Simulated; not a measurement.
```csv
atom,x (Å),y (Å),z (Å)
B,-0.2375,-0.4700,-1.7075
C,0.5077,-0.3630,1.3451
H,0.3099,-1.4758,-1.3578
H,-0.5910,-0.3913,-2.8490
C,-0.4891,0.6897,-0.7437
C,-0.1591,0.7070,0.5630
H,-0.1385,-0.6778,2.1716
H,1.4210,0.0258,1.8077
H,0.7572,-1.2325,0.7408
H,-0.9795,1.5886,-1.1134
H,-0.4013,1.5992,1.1430
```

The product side of a reaction path; geometry: PBE0-D4/def2-TZVP.

Method: RKS PBE0-D4/def2-TZVPP.

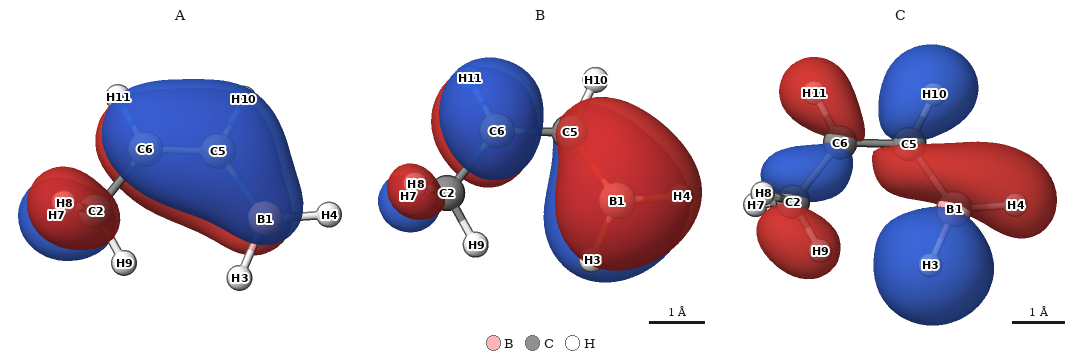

C₃H₇B. Three frontier orbitals at ±0.08 Å⁻³ᐟ² (red and blue are the two phases), in no order.

**Order the three orbitals by energy and name them.**

C is the HOMO−1 (−8.80 eV). Its weight (Hirshfeld) is mainly on B1 (about 30 %), H3 (about 25 %), C5 (about 15 %), H10 (about 10 %) and H4 (about 5 %). A is the HOMO (−7.92 eV). Its weight (Hirshfeld) is mainly on C5 (about 40 %), C6 (about 30 %), B1 (about 10 %) and C2 (about 5 %); π-bonding across C5–C6. B is the LUMO (−1.93 eV). Its weight (Hirshfeld) is mainly on B1 (about 45 %), C6 (about 25 %) and C5 (about 15 %).

**What is the HOMO–LUMO gap?**

5.99 eV between the orbital energies.

Timing: the PBE0-D4/def2-TZVPP run behind this (11 atoms in its input) took 2.2 s on 4 threads of AMD EPYC 7R43. The command was `dft run in.yaml --threads 4 --pin off --events-out ev --progress --plain --max-ram 9574MiB`. The host was shared with other jobs. The program was a development build.
